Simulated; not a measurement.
# BiB2: one candidate of a structure search, part 3 of 3

The task: take a trial cell of BiB2 to zero force and stress.

DFT PBE, scalar-relativistic, plane waves, PAW. Earlier steps stand in the parts before.

**4. Relaxation on the finer mesh**

The end of the coarse run is made exact in the group found at a tolerance of 0.06 Å and reduced to its primitive cell.

input.yaml reads:

```yaml
crystal:
  lattice:
    - [5.9318340239, 0.0, 0.0]
    - [0.0, 5.9318340239, 0.0]
    - [0.0, 0.0, 3.0461968569]
  atoms:
    - { symbol: B, position: [0.0948171319, 0.4051828681, 0.0] }
    - { symbol: B, position: [0.4051828681, 0.9051828681, 0.0] }
    - { symbol: B, position: [0.9051828681, 0.5948171319, 0.0] }
    - { symbol: B, position: [0.5948171319, 0.0948171319, 0.0] }
    - { symbol: Bi, position: [0.0, 0.0, 0.0] }
    - { symbol: Bi, position: [0.5, 0.5, 0.0] }
basis:
  ecutwfc: 420
kpoints:
  mp_grid: { grid: [6, 6, 12] }
hamiltonian:
  xc: pbe
scf:
  occupations: { method: gaussian, width: 0.1 }
output:
  forces: true
  stress: true
  eigenvalues: true
  write_density: true
  write_potential: true
  elf: true
  volumetric_format: npy
relax:
  adjacent_minimum: "off"
  f_tol: 0.01
  max_steps: 80
  cell: { stress_tol: 0.05 }
```

On the command line:

```console
dft run input.yaml --threads 1 --pin off --max-ram 2560MiB --backend cpu --events-out ev --progress --plain --runs-dir out
```

Log:

```text
Warning: RAYON_NUM_THREADS=1 ignored (pool sized by the plan → 1); use --threads N
Engine: dft, aarch64-unknown-linux-gnu
Pseudopotentials: kind: paw
Pseudopotential: B, paw, valence charge 3, recommended cutoff 420 eV (normal), B.paw
Pseudopotential: Bi, paw, valence charge 15, recommended cutoff 420 eV (normal), Bi.paw
Functional definition: PBE
  parameter kappa = 0.804
  parameter beta = 0.06672455060314922
  exchange = pbe_x(kappa = kappa, mu = beta*pi^2/3)
  correlation = pbe_c(beta = beta)
Crystal: 6 atoms, lattice volume = 107.185 Å³
Basis set: ecut = 420 eV, 2067 PW (Γ), exchange–correlation on 80×80×48 points (8 copies of the dense FFT grid, shifted against one another)
Bands: 27, of which v1, the nominal top of the filled ones, is band 21 counted from 1 (20 counted from 0)
Symmetry: 16 space group operations
Space group: P4/mbm (ITA 127), of the structure as read, at distance tolerance 4.8e-5 Å
k-points: 70 of 432
Non-local potential: B, projectors of the file, l = 0: 2, l = 1: 2, l = 2: 1
Non-local potential: Bi, projectors of the file, l = 0: 2, l = 1: 2, l = 2: 2, l = 3: 2
PAW form: soft (Blöchl's): semilocal exchange-correlation on the pseudo side does not see the compensation charge
PAW one-centre angular grid: B, 110 points (default); XC on 64 Gauss nodes
PAW one-centre angular grid: Bi, 590 points (default); XC on 64 Gauss nodes
Initial density: superposition of atomic densities (neutral atoms: chi_scale 0, normalization atom), corrected by the library's trained network
Initial wavefunctions: pseudopotential atomic-orbital guess
Functional: x = pbe(κ = 0.804, μ = 0.2195149727645171), c = pbe(β = 0.06672455060314922)
SCF iter   1: F=—  HF=-25407.922968 eV  |F-HF|=—  |Δ(HF+E_count)|=         —  Δρ=2.61e-3  dr2=7.00e-3  ethr=1.77e-3  ⟨swp⟩=6.3  Hψ=9050  notcnv=0
preconditioner: auto → Kerker (q_TF=auto, 2.334 Å⁻¹)  [metal: Δε(μ)=0.058 eV  Ē_g=16.030 eV  σ=0.100 eV  W_gap=0.32  n_scr=22 (ndim 8)  ℏωp=23.2 eV  f_vac=0.001  D(μ)=3.10/eV (n_scr^D=14)]
SCF iter   2: F=—  HF=-25407.925440 eV  |F-HF|=—  |Δ(HF+E_count)|=   2.47e-3  Δρ=1.65e-3  dr2=3.12e-3  ethr=1.67e-5  ⟨swp⟩=2.1  Hψ=3317  notcnv=0
SCF iter   3: F=—  HF=-25407.927481 eV  |F-HF|=—  |Δ(HF+E_count)|=   2.04e-3  Δρ=3.54e-4  dr2=1.36e-4  ethr=7.43e-6  ⟨swp⟩=2.0  Hψ=2584  notcnv=0
SCF iter   4: F=—  HF=-25407.927560 eV  |F-HF|=—  |Δ(HF+E_count)|=   7.92e-5  Δρ=1.46e-4  dr2=3.21e-5  ethr=3.25e-7  ⟨swp⟩=2.1  Hψ=3306  notcnv=0
SCF iter   5: F=—  HF=-25407.927608 eV  |F-HF|=—  |Δ(HF+E_count)|=   4.81e-5  Δρ=5.96e-5  dr2=3.27e-6  ethr=7.65e-8  ⟨swp⟩=2.0  Hψ=2574  notcnv=0
SCF iter   6: F=—  HF=-25407.927608 eV  |F-HF|=—  |Δ(HF+E_count)|=   4.34e-8  Δρ=1.58e-5  dr2=2.63e-7  ethr=7.80e-9  ⟨swp⟩=2.1  Hψ=3143  notcnv=0
SCF iter   7: F=-25407.927608 eV  HF=-25407.927608 eV  |F-HF|=9.39e-10  |Δ(HF+E_count)|=   6.93e-8  Δρ=2.97e-6  dr2=7.94e-9  ethr=2.38e-10  ⟨swp⟩=13.1  Hψ=15712  notcnv=0
SCF 1 converged in 7 iterations: F = -25407.927608 eV  dr2 = 7.94e-9
relax step   1: F+E_penalty+E_count = -25407.92760827 eV  Δ(F+E_penalty+E_count) = +0.000e0 eV  max|allowed force component| = 4.096e-2 eV/Å  Δτ_max = 0.0000 Å  P = +0.117 GPa  Ω = 107.185 Å³  (7 SCF iters, dr2 threshold 1.00e-7 eV, accepted)
Crystal: 6 atoms, lattice volume = 107.528 Å³
Basis set: ecut = 420 eV, 2075 PW (Γ), exchange–correlation on 80×80×48 points (8 copies of the dense FFT grid, shifted against one another)
Initial density: handed on by an earlier stage of this run
Initial wavefunctions: those handed on with the density
iter 1 solved again at ethr=5.41e-7 eV; its pass at ethr=3.10e-3 eV (dr2=2.27e-4 eV) is discarded
SCF iter   1: F=—  HF=-25407.927621 eV  |F-HF|=—  |Δ(HF+E_count)|=         —  Δρ=3.24e-4  dr2=2.05e-4  ethr=5.41e-7  ⟨swp⟩=2.6  Hψ=10594  notcnv=0
preconditioner: auto → Kerker (q_TF=auto, 2.333 Å⁻¹)  [metal: Δε(μ)=0.058 eV  Ē_g=16.026 eV  σ=0.100 eV  W_gap=0.32  n_scr=22 (ndim 8)  ℏωp=23.2 eV  f_vac=0.000  D(μ)=3.10/eV (n_scr^D=14)]
SCF iter   2: F=—  HF=-25407.927578 eV  |F-HF|=—  |Δ(HF+E_count)|=   4.25e-5  Δρ=1.70e-4  dr2=5.45e-5  ethr=4.88e-7  ⟨swp⟩=1.7  Hψ=2048  notcnv=0
SCF iter   3: F=—  HF=-25407.927553 eV  |F-HF|=—  |Δ(HF+E_count)|=   2.51e-5  Δρ=3.20e-5  dr2=1.63e-6  ethr=1.30e-7  ⟨swp⟩=2.0  Hψ=2466  notcnv=0
SCF iter   4: F=—  HF=-25407.927553 eV  |F-HF|=—  |Δ(HF+E_count)|=   4.10e-7  Δρ=1.08e-5  dr2=1.88e-7  ethr=3.88e-9  ⟨swp⟩=2.0  Hψ=2489  notcnv=0
SCF iter   5: F=-25407.927553 eV  HF=-25407.927553 eV  |F-HF|=9.36e-9  |Δ(HF+E_count)|=   9.70e-8  Δρ=2.87e-6  dr2=1.05e-8  ethr=2.50e-10  ⟨swp⟩=10.5  Hψ=13941  notcnv=0
SCF 2 converged in 5 iterations: F = -25407.927553 eV  dr2 = 1.05e-8
relax step   2: F+E_penalty+E_count = -25407.92755337 eV  Δ(F+E_penalty+E_count) = +5.490e-5 eV  max|allowed force component| = 2.142e-2 eV/Å  Δτ_max = 0.0009 Å  P = -0.085 GPa  Ω = 107.528 Å³  energy of the carried Pulay correction = -2.038e-4 eV  (5 SCF iters, dr2 threshold 1.05e-7 eV, accepted)
Crystal: 6 atoms, lattice volume = 107.213 Å³
iter 1 solved again at ethr=2.20e-7 eV; its pass at ethr=3.10e-3 eV (dr2=9.23e-5 eV) is discarded
SCF iter   1: F=—  HF=-25407.927820 eV  |F-HF|=—  |Δ(HF+E_count)|=         —  Δρ=2.43e-4  dr2=1.25e-4  ethr=2.20e-7  ⟨swp⟩=2.3  Hψ=10410  notcnv=0
preconditioner: auto → Kerker (q_TF=auto, 2.334 Å⁻¹)  [metal: Δε(μ)=0.054 eV  Ē_g=16.031 eV  σ=0.100 eV  W_gap=0.30  n_scr=22 (ndim 8)  ℏωp=23.2 eV  f_vac=0.000  D(μ)=3.09/eV (n_scr^D=14)]
SCF iter   2: F=—  HF=-25407.927794 eV  |F-HF|=—  |Δ(HF+E_count)|=   2.59e-5  Δρ=1.25e-4  dr2=3.03e-5  ethr=2.20e-7  ⟨swp⟩=2.0  Hψ=2206  notcnv=0
SCF iter   3: F=—  HF=-25407.927792 eV  |F-HF|=—  |Δ(HF+E_count)|=   2.65e-6  Δρ=2.72e-5  dr2=9.96e-7  ethr=7.20e-8  ⟨swp⟩=2.0  Hψ=2357  notcnv=0
SCF iter   4: F=—  HF=-25407.927792 eV  |F-HF|=—  |Δ(HF+E_count)|=   2.93e-7  Δρ=8.04e-6  dr2=1.19e-7  ethr=2.37e-9  ⟨swp⟩=2.0  Hψ=2446  notcnv=0
SCF iter   5: F=-25407.927792 eV  HF=-25407.927792 eV  |F-HF|=7.63e-9  |Δ(HF+E_count)|=   6.42e-8  Δρ=2.40e-6  dr2=9.20e-9  ethr=1.45e-10  ⟨swp⟩=10.0  Hψ=13487  notcnv=0
SCF 3 converged in 5 iterations: F = -25407.927792 eV  dr2 = 9.20e-9
relax step   3: F+E_penalty+E_count = -25407.92779213 eV  Δ(F+E_penalty+E_count) = -2.388e-4 eV  max|allowed force component| = 5.994e-4 eV/Å  Δτ_max = 0.0012 Å  P = +0.095 GPa  Ω = 107.213 Å³  energy of the carried Pulay correction = -1.653e-5 eV  (5 SCF iters, dr2 threshold 6.07e-8 eV, accepted)
Crystal: 6 atoms, lattice volume = 107.319 Å³
iter 1 solved again at ethr=6.42e-8 eV; its pass at ethr=3.10e-3 eV (dr2=2.69e-5 eV) is discarded
SCF iter   1: F=—  HF=-25407.927796 eV  |F-HF|=—  |Δ(HF+E_count)|=         —  Δρ=1.39e-4  dr2=4.13e-5  ethr=6.42e-8  ⟨swp⟩=2.2  Hψ=10471  notcnv=0
preconditioner: auto → Kerker (q_TF=auto, 2.333 Å⁻¹)  [metal: Δε(μ)=0.058 eV  Ē_g=16.033 eV  σ=0.100 eV  W_gap=0.32  n_scr=22 (ndim 8)  ℏωp=23.2 eV  f_vac=0.000  D(μ)=3.09/eV (n_scr^D=14)]
SCF iter   2: F=—  HF=-25407.927801 eV  |F-HF|=—  |Δ(HF+E_count)|=   4.88e-6  Δρ=6.84e-5  dr2=9.10e-6  ethr=6.42e-8  ⟨swp⟩=2.0  Hψ=2353  notcnv=0
SCF iter   3: F=—  HF=-25407.927798 eV  |F-HF|=—  |Δ(HF+E_count)|=   2.17e-6  Δρ=1.42e-5  dr2=2.37e-7  ethr=2.17e-8  ⟨swp⟩=2.0  Hψ=2367  notcnv=0
SCF iter   4: F=-25407.927798 eV  HF=-25407.927798 eV  |F-HF|=4.58e-9  |Δ(HF+E_count)|=   1.54e-8  Δρ=3.71e-6  dr2=2.25e-8  ethr=1.21e-10  ⟨swp⟩=10.7  Hψ=14033  notcnv=0
SCF 4 converged in 4 iterations: F = -25407.927798 eV  dr2 = 2.25e-8
relax step   4: F+E_penalty+E_count = -25407.92779835 eV  Δ(F+E_penalty+E_count) = -6.222e-6 eV  max|allowed force component| = 5.631e-3 eV/Å  Δτ_max = 0.0006 Å  P = +0.017 GPa  Ω = 107.319 Å³  energy of the carried Pulay correction = -7.964e-5 eV  (4 SCF iters, dr2 threshold 5.08e-8 eV, accepted)
Initial wavefunctions: pseudopotential atomic-orbital guess (no wavefunctions were taken with the density)
iter 1 solved again at ethr=5.05e-8 eV; its pass at ethr=3.10e-3 eV (dr2=2.12e-5 eV) is discarded
SCF iter   1: F=—  HF=-25407.927847 eV  |F-HF|=—  |Δ(HF+E_count)|=         —  Δρ=5.39e-6  dr2=2.62e-8  ethr=5.05e-8  ⟨swp⟩=3.9  Hψ=14917  notcnv=0
preconditioner: auto → Kerker (q_TF=auto, 2.333 Å⁻¹)  [metal: Δε(μ)=0.058 eV  Ē_g=16.031 eV  σ=0.100 eV  W_gap=0.32  n_scr=22 (ndim 8)  ℏωp=23.2 eV  f_vac=0.000  D(μ)=3.09/eV (n_scr^D=14)]
SCF iter   2: F=—  HF=-25407.927861 eV  |F-HF|=—  |Δ(HF+E_count)|=   1.42e-5  Δρ=3.19e-6  dr2=1.11e-8  ethr=6.23e-11  ⟨swp⟩=2.7  Hψ=3551  notcnv=0
SCF iter   3: F=—  HF=-25407.927861 eV  |F-HF|=—  |Δ(HF+E_count)|=   1.08e-8  Δρ=9.35e-7  dr2=1.35e-9  ethr=2.65e-11  ⟨swp⟩=2.0  Hψ=2698  notcnv=0
SCF iter   4: F=-25407.927861 eV  HF=-25407.927861 eV  |F-HF|=3.27e-11  |Δ(HF+E_count)|=   1.40e-9  Δρ=2.14e-7  dr2=5.12e-11  ethr=1.00e-12  ⟨swp⟩=7.7  Hψ=12487  notcnv=0
SCF 5 converged in 4 iterations: F = -25407.927861 eV  dr2 = 5.12e-11
relax step   5: F+E_penalty+E_count = -25407.92786127 eV  Δ(F+E_penalty+E_count) = -6.292e-5 eV  max|allowed force component| = 5.617e-3 eV/Å  Δτ_max = 0.0000 Å  P = +0.018 GPa  Ω = 107.319 Å³  stress off target by 3.43e-2 GPa  SCF on the basis re-selected at this cell (its energy is not comparable with the rows above)  (4 SCF iters)
basis re-selected at this cell: Δ(F+E_penalty+E_count) = -6.292e-5 eV, ΔP = +0.001 GPa vs the last step (what re-selecting the basis moved, of the pressure what is left beyond the Pulay correction that the steps carried, after the strain that the cell walked since its last selection, with what the two solves' SCF thresholds leave and, on support functions, any second-order correction that the steps lacked; it is no measure of the basis error at this ecutwfc). This SCF's stress stands 3.43e-2 GPa from its target on what of the cell is left free (relax.cell.stress_tol is 5.00e-2 GPa) and its largest allowed force component is 5.62e-3 eV/Å (relax.f_tol is 1.00e-2 eV/Å): within both
SCF converged after 4 iterations
Free energy (F): -25407.927861 eV
Harris-Foulkes:  -25407.927861 eV  (|F-HF|=3.27e-11)
Internal energy: -25407.912391 eV  (E = F + TS)
E sigma→0 (E₀):  -25407.920126 eV
Entropy (-TS):   -0.015470 eV (-2.578 meV/atom)
Fermi energy:    8.543558 eV
--- Per-component energies (eV) ---
  E_band       = -213.284750
  E_kinetic    = 775.172890
  E_local      = -3378.228428  (includes V_loc(G=0)·N_el)
  E_nonlocal   = 1174.890556
  E_hartree    = 1114.492330
  E_xc         = -420.158488
  E_vxc        = -427.160921  (∫ρ·V_xc dr)
  E_paw        = -21644.008673  (= ΣΔE_a)
  E_vpaw       = -586.942884  (= ΣTr[D̂ρ^β])
  E_aug_tail   = -0.000917  (compensation charges beyond the density's cutoff)
  E_ewald      = -3030.071660
  E_smearing   = -0.015470  (= −TS)
  E_closure    = -0.000000  (closes the sum)
  Σ components = -25407.927861   (vs F -25407.927861, Δ=0.00e0)
--- Forces (eV/Å), atoms counted from 1 ---
  atom   1  B      0.00561683    -0.00561683     0.00000000
  atom   2  B     -0.00561683    -0.00561683     0.00000000
  atom   3  B     -0.00561683     0.00561683     0.00000000
  atom   4  B      0.00561683     0.00561683     0.00000000
  atom   5  Bi     0.00000000     0.00000000     0.00000000
  atom   6  Bi     0.00000000     0.00000000     0.00000000
  max |Σ_I F_I| component: 3.47e-17 eV/Å
--- Stress (GPa, compression-positive) ---
        0.034254       0.000000       0.000000
        0.000000       0.034254       0.000000
        0.000000       0.000000      -0.014396
  P = ⅓ Tr σ = 0.0180 GPa (0.180 kbar)
--- Band table (eV; the first three rows and the last of 70) ---
  k-point 0: bands = ["-14.6139", "-14.6001", "-14.2864", "-14.2542", "-14.2097", "-14.1774", "-14.1774", "-14.1733", "-14.1733", "-14.1715", "-4.8311", "-3.3506", "0.3430", "1.6714", "1.9486", "1.9486", "4.6385", "4.6385", "7.3678", "9.9835", "10.0120", "11.0480", "12.3231", "13.1790", "13.1790", "14.7532", "15.0094"]
  k-point 1: bands = ["-14.5803", "-14.5660", "-14.2848", "-14.2529", "-14.2084", "-14.1895", "-14.1895", "-14.1850", "-14.1850", "-14.1703", "-4.7321", "-3.2481", "0.4084", "1.7380", "2.0343", "2.0343", "4.7177", "4.7177", "7.4135", "9.3483", "10.0518", "10.6712", "12.3717", "13.2719", "13.2719", "13.5779", "14.4295"]
  k-point 2: bands = ["-14.4883", "-14.4725", "-14.2805", "-14.2494", "-14.2222", "-14.2222", "-14.2170", "-14.2170", "-14.2046", "-14.1673", "-4.4385", "-2.9424", "0.5988", "1.9327", "2.2816", "2.2816", "4.9431", "4.9431", "7.5318", "7.9465", "9.7871", "10.0568", "11.3988", "12.5100", "13.2182", "13.2182", "13.5380"]
  k-point 69: bands = ["-14.3552", "-14.3552", "-14.3445", "-14.3445", "-14.2481", "-14.2481", "-14.1750", "-14.1750", "-14.0939", "-14.0939", "-1.5840", "-1.5840", "0.7234", "0.7234", "4.3664", "4.3664", "5.8557", "5.8557", "6.4571", "6.4571", "7.9592", "7.9592", "8.1361", "8.1361", "9.9514", "9.9514", "11.5255"]
--- Relaxed structure (4 steps of the walk, 4 accepted, 1 SCFs on fresh bases) ---
  F+E_penalty+E_count = -25407.92786127 eV   max|allowed force component| = 5.617e-3 eV/Å   (the final SCF, on the basis selected at the relaxed cell)
  cell:  # Å, volume = 107.3193 Å³
    - [5.928874745412259, -6.012533410124158e-35, 0.0]
    - [9.018800115186236e-35, 5.928874745412259, 0.0]
    - [0.0, 0.0, 3.053046167516673]
  atoms:
    - { symbol: B, position: [0.09500258591666308, 0.4049974140833369, 0.0] }
    - { symbol: B, position: [0.4049974140833369, 0.9049974140833367, 0.0] }
    - { symbol: B, position: [0.9049974140833367, 0.5950025859166631, 0.0] }
    - { symbol: B, position: [0.5950025859166631, 0.09500258591666308, 0.0] }
    - { symbol: Bi, position: [1.9800829706184657e-20, 1.5231407466296455e-21, 0.0] }
    - { symbol: Bi, position: [0.5, 0.5, 0.0] }
```

Run time: 64 s. Hardware: 1 thread of Arm Neoverse V2, shared host; peak memory 0.45 GiB.

The steps of the relaxation:

| step | E - E(step 1) (eV/cell) | largest force component (eV/Å) | pressure (GPa) | volume (Å³) |
| --- | --- | --- | --- | --- |
| 1 | 0.0000 | 0.0410 | 0.12 | 107.19 |
| 2 | 0.0001 | 0.0214 | -0.08 | 107.53 |
| 3 | -0.0002 | 0.0006 | 0.10 | 107.21 |
| 4 | -0.0002 | 0.0056 | 0.02 | 107.32 |
| 5 | -0.0003 | 0.0056 | 0.02 | 107.32 |

Step 1 is the start. Step 5 repeats the geometry before it on a plane-wave basis chosen anew for that cell, so its energy need not be comparable with the rows above.

|  | before | after | change |
| --- | --- | --- | --- |
| a (Å) | 5.932 | 5.929 | 0.0 % |
| b (Å) | 5.932 | 5.929 | 0.0 % |
| c (Å) | 3.046 | 3.053 | +0.2 % |
| volume (Å³/atom) | 17.86 | 17.89 | +0.1 % |
| shortest distance (Å) | 1.591 | 1.593 | +0.1 % |
| space group (0.01 Å) | P4/mbm | P4/mbm | same |

Forces and stress were held to the start's 16 operations: a distortion of lower symmetry was not tested.

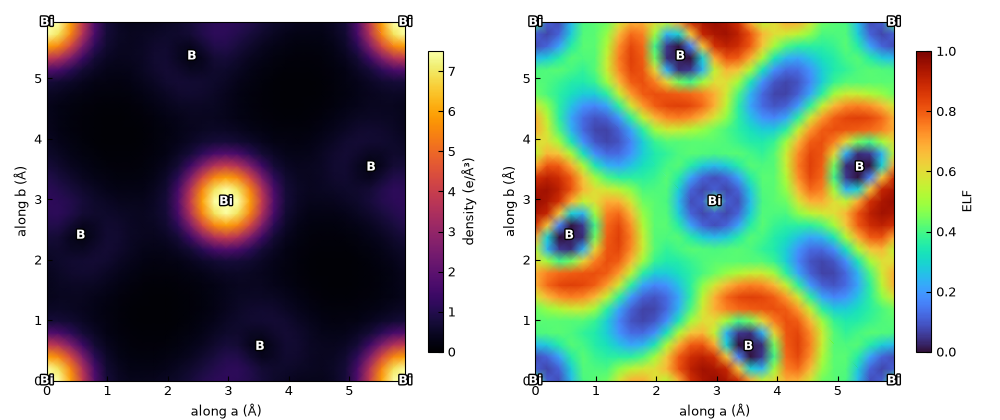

Density (left) and ELF (right) in a lattice plane of the grid's cell (edges 5.93 and 5.93 Å, at 0.000 of the third edge), which holds B and Bi. Only atoms in the plane are labelled. Both are smooth fields of the valence electrons: close to the nuclei they are not physical.

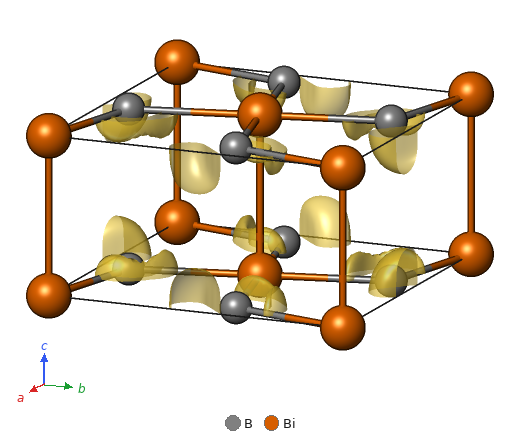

Surface of ELF = 0.79, drawn in one cell.

Maxima of ELF outside the ion cores: 0.96 on the B–B line, 0.8 Å from B; 0.85 on the B–Bi line, 0.8 Å from B.

**5. Changed: occupations.width 0.2, scf.algorithm direct_min**

input.yaml reads:

```yaml
crystal:
  lattice:
    - [5.9288747454, 0.0, 0.0]
    - [0.0, 5.9288747454, 0.0]
    - [0.0, 0.0, 3.0530461675]
  atoms:
    - { symbol: B, position: [0.0950025859, 0.4049974141, 0.0] }
    - { symbol: B, position: [0.4049974141, 0.9049974141, 0.0] }
    - { symbol: B, position: [0.9049974141, 0.5950025859, 0.0] }
    - { symbol: B, position: [0.5950025859, 0.0950025859, 0.0] }
    - { symbol: Bi, position: [0.0, 0.0, 0.0] }
    - { symbol: Bi, position: [0.5, 0.5, 0.0] }
basis:
  ecutwfc: 420
kpoints:
  mp_grid: { grid: [6, 6, 12] }
hamiltonian:
  xc: pbe
scf:
  occupations: { method: gaussian, width: 0.2 }
  algorithm: direct_min
output:
  forces: true
  eigenvalues: true
  stress: true
```

On the command line:

```console
dft run input.yaml --threads 1 --pin off --max-ram 2560MiB --backend cpu --events-out ev --progress --plain --runs-dir out
```

Log, cut to the lines that bear on the results:

```text
Warning: RAYON_NUM_THREADS=1 ignored (pool sized by the plan → 1); use --threads N
[...]
Pseudopotentials: kind: paw
Pseudopotential: B, paw, valence charge 3, recommended cutoff 420 eV (normal), B.paw
Pseudopotential: Bi, paw, valence charge 15, recommended cutoff 420 eV (normal), Bi.paw
Functional definition: PBE
[...]
Crystal: 6 atoms, lattice volume = 107.319 Å³
[...]
  atom   3  B     -0.00578224     0.00578224     0.00000000
  atom   4  B      0.00578224     0.00578224     0.00000000
  atom   5  Bi     0.00000000     0.00000000     0.00000000
  atom   6  Bi     0.00000000    -0.00000000     0.00000000
[...]
--- Stress (GPa, compression-positive) ---
        0.043211       0.000000       0.000000
        0.000000       0.043211       0.000000
        0.000000       0.000000       0.121629
  P = ⅓ Tr σ = 0.0694 GPa (0.694 kbar)
--- Band table (eV; the first three rows and the last of 70) ---
[... band rows left out ...]
[...]
```

Wall time 36 s (1 thread of Arm Neoverse V2, shared host); peak memory 0.66 GiB.

```tsv
run	ending	energy change	pressure (GPa)	gap (eV)	force (eV/Å)	cycles	time
step 4	converged	0	0.0	0.00	0.01	-	64 s
variant	converged	+0.1 meV/atom (σ→0)	0.1	0.00	0.01	5	36 s
```

Changing the smearing and solver leaves the energy as it was (+0.1 meV/atom).

**6. Outcome**

The summary covers parts 1 to 3. Changes of volume or cell count from the first structure of part 1.

| quantity | value |
| --- | --- |
| symmetry at the end (tolerance 0.05 Å) | space group P4/mbm (No. 127) |
| conventional cell | a = 5.929 Å, b = 5.929 Å, c = 3.053 Å, α = 90.00°, β = 90.00°, γ = 90.00° |
| volume | 17.89 Å³/atom |
| energy over the elements | +1.47 eV/atom |
| gap on the mesh | none (metal) |

In words: The space group P4/mbm (No. 127) is kept, and the volume per atom grows by 16.7 % from the first guess. With a positive formation energy it can't be a ground state. No finished test with a distortion of lower symmetry is shown, so the end may be a saddle point. The runs treat Bi without spin-orbit coupling.
